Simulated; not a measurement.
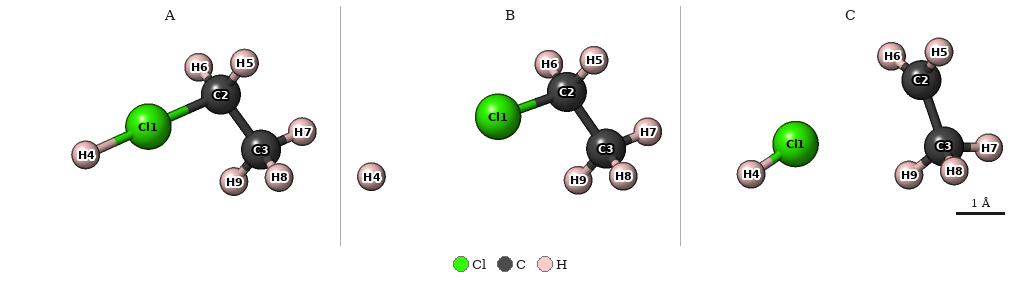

Three geometries of C₂H₆Cl (multiplicity 2): a saddle point and the two minima that it joins, in shuffled order. A ball-and-stick model, seen at a tilt. Sticks join atoms that are closer than about 1.2 times the sum of their covalent radii (a little more with hydrogen).

Stationary points at PBE0-D4/def2-TZVP, single-point energies with CCSD(T)/CBS, r2SCAN0-D4, RPA@PBE (def2-TZVPP where no basis is named). The energies are electronic, without zero-point or thermal terms, and both ends are the minima reached downhill from the saddle, with any fragments still in contact. CCSD(T)/CBS stands for a frozen-core estimate: MP2 correlation extrapolated from def2-TZVPP and def2-QZVPP, CCSD(T) minus MP2 from the smaller set.

> Identify the saddle point and describe the reaction.

Frame A is the saddle point. Counted by bonded pieces, B holds C₂H₅Cl + H and C holds C₂H₅ + HCl. From B over the saddle to C, a bond forms: Cl1–H4 (3.40 → 1.67 → 1.28 Å). A bond breaks: Cl1–C2 (1.79 → 1.93 → 3.41 Å). The saddle has one imaginary mode, 857i cm⁻¹. With CCSD(T)/CBS the barrier is 9.5 kcal/mol from B and 29.1 kcal/mol from C, and C lies 19.6 kcal/mol below B.

```csv
level,barrier from B (kcal/mol),barrier from C (kcal/mol),C less B (kcal/mol)
CCSD(T)/CBS,9.5,29.1,−19.6
r2SCAN0-D4,4.7,27.7,−23.0
RPA@PBE,10.8,30.6,−19.8
```

Against CCSD(T)/CBS, RPA@PBE comes closest on the barrier from B (+1.3 kcal/mol) and r2SCAN0-D4 misses most (−4.8 kcal/mol).

Limits of the set-up: the start holds two separate molecules, 3.4 Å apart at their closest, whose relative position is a soft coordinate.

Timing: 9 of the runs behind this (inputs of 9 atoms) took 2.7 to 52 s of wall time each (median 3.9 s), on 4 threads of Arm Neoverse V2. Among them: r2SCAN0-D4/def2-TZVPP (3 runs), 3.4 to 3.9 s each; PBE0-D4/def2-TZVP vibrational analysis (3 runs), 47 to 52 s each. Launch command: `dft run in.yaml --threads 4 --pin off --events-out ev --progress --plain --max-ram 9574MiB`. This isn't a like-for-like benchmark. The hosts were shared, and the program was a development build.
